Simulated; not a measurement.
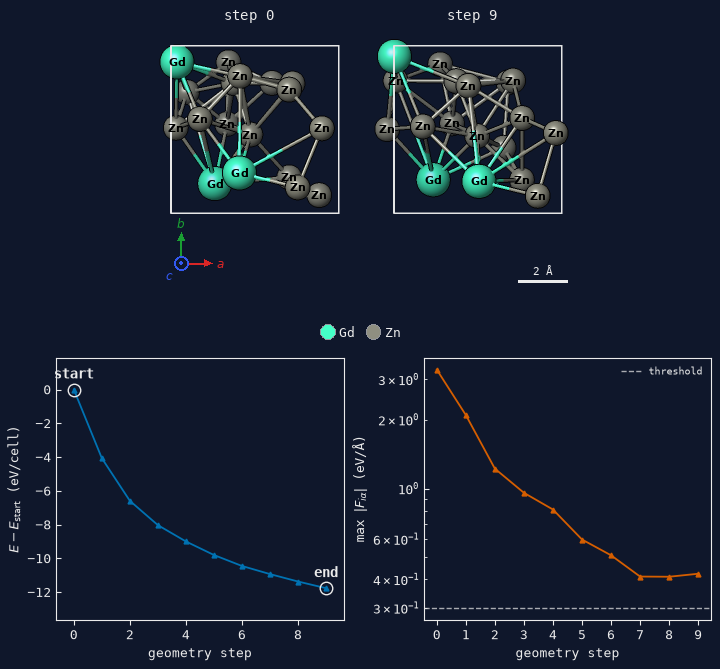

First and last geometry of a relaxation of an amorphous cell of composition GdZn5 (coarse preliminary run), with the history of the run. The picture is a ball-and-stick view of the cell of the calculation, seen along the c axis.

The calculation used an electronic-structure code, DFT PBE, scalar-relativistic, plane waves, PAW. Settings: plane-wave cutoff 420 eV; k-point mesh 1 × 1 × 1; occupations gaussian; smearing width 0.1 eV; collinear spin; atoms relaxed in a fixed cell; force threshold 0.3 eV/Å; at most 10 steps.

**Did the run converge, and what did it change?**

The relaxation stopped without meeting its thresholds, so the last structure isn't shown to be converged. It used up its limit of 10 steps. After 9 geometry steps the energy has fallen by 11.766 eV per cell of the calculation. The largest force component goes from 3.3 to 0.42 eV/Å. A Zn atom moves most: 1.34 Å along [−1 3 −1]. By element the largest moves are Zn 1.34 Å, Gd 0.85 Å. The cell doesn't change. Among the contacts that change: Zn–Zn 4.939 → 3.131 Å, Zn–Zn 4.205 → 2.739 Å, Gd–Zn 4.532 → 3.184 Å, Gd–Zn 4.494 → 3.228 Å. New bonds form, among them: Gd–Zn (3.82 → 2.98 Å), Gd–Zn (4.10 → 3.03 Å), Gd–Zn (4.53 → 3.18 Å). Among the angles between lasting bonds that change: Zn–Zn–Zn 163.9° → 107.0°, Zn–Zn–Zn 122.7° → 75.8°, Gd–Zn–Zn 137.8° → 91.3°. Cost: 26 s on 8 threads of Arm Neoverse V1, on a shared host, peak memory 0.68 GiB.

```json
{"step": "0", "E − E(0), meV/atom": "0.00", "largest force component, eV/Å": "3.3095"}
{"step": "1", "E − E(0), meV/atom": "-226.06", "largest force component, eV/Å": "2.0956"}
{"step": "2", "E − E(0), meV/atom": "-366.28", "largest force component, eV/Å": "1.2211"}
{"step": "3", "E − E(0), meV/atom": "-446.21", "largest force component, eV/Å": "0.9576"}
{"step": "4", "E − E(0), meV/atom": "-499.93", "largest force component, eV/Å": "0.8091"}
{"step": "5", "E − E(0), meV/atom": "-544.48", "largest force component, eV/Å": "0.5983"}
{"step": "6", "E − E(0), meV/atom": "-580.54", "largest force component, eV/Å": "0.5104"}
{"step": "7", "E − E(0), meV/atom": "-607.28", "largest force component, eV/Å": "0.4120"}
{"step": "8", "E − E(0), meV/atom": "-631.70", "largest force component, eV/Å": "0.4112"}
{"step": "9", "E − E(0), meV/atom": "-653.66", "largest force component, eV/Å": "0.4238"}
```

Limits of the set-up: the k-point mesh is coarse for a cell with partly filled bands; the periodic images lie only 7.0 Å apart, so the values are limited by the cell's size.
